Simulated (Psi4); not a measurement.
**SiH3Se (SMILES [SiH2][SeH]): UHF/3-21G**

Aim: the energy change on altering one bond length of SiH3Se at UHF/3-21G, from 2 runs. 

The results are computed with Psi4 1.11.

## 1. The molecule

SiH3Se has 5 atoms, charge 0, and is taken as a doublet. SMILES: `[SiH2][SeH]`. The shape is that of a PBE0-D4/def2-TZVP optimisation. This is one conformer, not always the lowest.

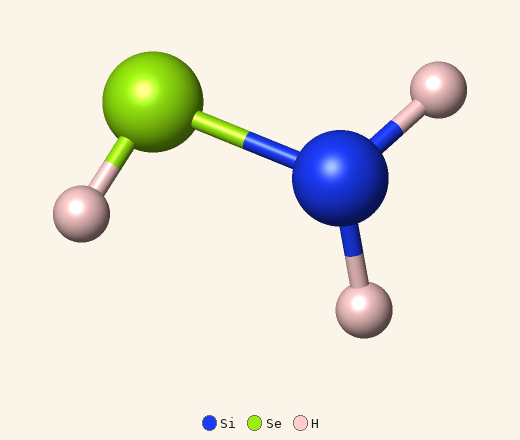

The structure, seen from a chosen angle (silicon blue, selenium green, hydrogen pink).

## 2. A single-point energy at UHF/3-21G

Contents of h3sesi.inp:

```
memory 1.6 GB

molecule {
  0 2
  Si     0.060900    -0.791800     0.205800
  Se     0.776600     1.182400    -0.661900
  H     -1.304300    -0.656200     0.791600
  H      0.034200    -1.731400    -0.948800
  H      0.482600     1.923300     0.572000
  symmetry c1
  no_reorient
  no_com
}

set basis 3-21G
set reference uhf
set puream true
set e_convergence 1e-09
set d_convergence 1e-08
set scf_type pk
set maxiter 200

energy('hf')
```

Launch:

```bash
$ psi4 -i h3sesi.inp -o h3sesi.out -n 1
```

h3sesi.out:

```text
[...]
  Running in c1 symmetry.
[...]
  Nuclear repulsion =  147.937373273399146
[...]
  Multiplicity = 2
[...]
  Nalpha       = 26
  Nbeta        = 25
[...]
    Number of basis functions: 41
[...]
   @UHF iter   1: -2677.35155568625851   -2.85594e+00   1.50400e-02 DIIS/ADIIS
[...]
   @UHF iter  14: -2677.57568725071178   -3.18323e-12   7.63863e-09 DIIS
[...]
   @S^2 Observed:                7.546500187E-01
[...]
    Orbital Energies [Eh]
    ---------------------
    Alpha Occupied:
       1A   -457.947165     2A    -68.323738     3A    -60.365809
       4A    -53.868978     5A    -53.868638     6A    -53.867580
       7A     -8.860668     8A     -6.568357     9A     -6.565302
      10A     -6.558592    11A     -6.139414    12A     -4.239169
      13A     -4.232476    14A     -4.231380    15A     -2.540072
      16A     -2.539221    17A     -2.531651    18A     -2.528476
      19A     -2.527100    20A     -0.939717    21A     -0.722987
      22A     -0.537508    23A     -0.486641    24A     -0.446502
      25A     -0.391128    26A     -0.314402
    Alpha Virtual:
[...]
  @UHF Final Energy: -2677.57568725071178
   => Energetics <=
    Nuclear Repulsion Energy =            147.9373732733991460
    One-Electron Energy =               -4027.2479900185389852
    Two-Electron Energy =                1201.7349294944281155
    Total Energy =                      -2677.5756872507117805
  UHF NO Occupations:
  HONO-2 :   24  A 1.9994415
  HONO-1 :   25  A 1.9986985
[...]
 Multipole Moments:
 ------------------------------------------------------------------------------------
     Multipole            Electronic (a.u.)      Nuclear  (a.u.)        Total (a.u.)
 ------------------------------------------------------------------------------------
 L = 1.  Multiply by 2.5417464519 to convert [e a0] to [Debye]
 Dipole X            :        -50.1864396           50.0201057           -0.1663339
 Dipole Y            :        -54.4508056           54.1446219           -0.3061837
 Dipole Z            :         36.8331381          -36.2989933            0.5341448
 Magnitude           :                                                    0.6377508
[...]
```

Wall time 2.3 s (1 thread of Intel Xeon Platinum 8259CL at 2.50GHz (Skylake/Cascade Lake), shared host); peak memory 0.2 GiB.

## 3. The distorted shape

Contents of h3sesi.xyz:

```xyz
5
H3SeSi
Si    -0.046469    -1.087969     0.335972
Se     0.776600     1.182400    -0.661900
H     -1.411669    -0.952369     0.921772
H     -0.073169    -2.027569    -0.818628
H      0.482600     1.923300     0.572000
```

Contents of run.py:

```python
import numpy as np
from ase.calculators.psi4 import Psi4
from ase.io import read

a = read('h3sesi.xyz')
calc = Psi4(atoms=a, method='hf', basis='3-21G', memory='1600MB', num_threads=1, charge=0, multiplicity=2, label='h3sesi', reference='uhf')
calc.psi4.set_options({'puream': True, 'e_convergence': 1e-09, 'd_convergence': 1e-08, 'scf_type': 'pk', 'maxiter': 200})
a.calc = calc

print(f'energy: {a.get_potential_energy():.6f} eV')
```

Launch:

```bash
$ python run.py
```

h3sesi.dat:

```text
[...]
  Running in c1 symmetry.
[...]
  Nuclear repulsion =  132.137187058902185
[...]
  Multiplicity = 2
[...]
  Nalpha       = 26
  Nbeta        = 25
[...]
    Number of basis functions: 41
[...]
   @UHF iter   1: -2677.30681732251014   -3.10586e+00   1.58233e-02 DIIS/ADIIS
[...]
   @UHF iter  15: -2677.57236037103212   -1.81899e-12   9.67695e-09 DIIS
[...]
   @S^2 Observed:                7.563083802E-01
[...]
    Orbital Energies [Eh]
    ---------------------
    Alpha Occupied:
       1A   -457.943757     2A    -68.345618     3A    -60.360226
       4A    -53.863719     5A    -53.863373     6A    -53.862050
       7A     -8.851662     8A     -6.559084     9A     -6.556479
      10A     -6.548951    11A     -6.155300    12A     -4.255353
      13A     -4.247626    14A     -4.247168    15A     -2.531373
      16A     -2.530662    17A     -2.522176    18A     -2.519598
      19A     -2.517737    20A     -0.897247    21A     -0.731760
      22A     -0.523246    23A     -0.486935    24A     -0.424721
      25A     -0.364026    26A     -0.325339
    Alpha Virtual:
[...]
  @UHF Final Energy: -2677.57236037103212
   => Energetics <=
    Nuclear Repulsion Energy =            132.1371870589021853
    One-Electron Energy =               -3995.8654885187443142
    Two-Electron Energy =                1186.1559410888098682
    Total Energy =                      -2677.5723603710321186
  UHF NO Occupations:
  HONO-2 :   24  A 1.9993647
  HONO-1 :   25  A 1.9978516
[...]
 Multipole Moments:
 ------------------------------------------------------------------------------------
     Multipole            Electronic (a.u.)      Nuclear  (a.u.)        Total (a.u.)
 ------------------------------------------------------------------------------------
 L = 1.  Multiply by 2.5417464519 to convert [e a0] to [Debye]
 Dipole X            :          4.8808232           -5.1458417           -0.2650185
 Dipole Y            :          8.9414291           -9.5427353           -0.6013062
 Dipole Z            :         -4.2024814            4.8405254            0.6380440
 Magnitude           :                                                    0.9159171
[...]
```

Standard output:

```text
energy: -72860.455106 eV
```

It took 2.4 s on 1 thread of Intel Xeon Platinum 8259CL at 2.50GHz (Skylake/Cascade Lake), shared host; peak memory 0.24 GiB.

## 4. Results

Level: UHF/3-21G.

| quantity | value |
| --- | --- |
| first shape: total energy | -2677.57569 Eh |
| first shape: dipole moment | 1.62 D |
| first shape: HOMO energy (highest over α and β) | -8.56 eV |
| first shape: LUMO energy (lowest over α and β) | 0.66 eV |
| first shape: ⟨S²⟩ | 0.755 |
| distorted shape: total energy | -2677.57236 Eh |
| distorted shape: dipole moment | 2.33 D |
| distorted shape: HOMO energy (highest over α and β) | -8.85 eV |
| distorted shape: LUMO energy (lowest over α and β) | 0.21 eV |
| distorted shape: ⟨S²⟩ | 0.756 |
| energy change with the Si1–Se2 bond stretched from 2.272 to 2.613 Å | 0.091 eV |

What this shows: With the Si1–Se2 bond stretched from 2.272 to 2.613 Å the energy rises by 0.09 eV (2.1 kcal/mol). The first shape isn't relaxed at this level, so the change isn't measured from a minimum.
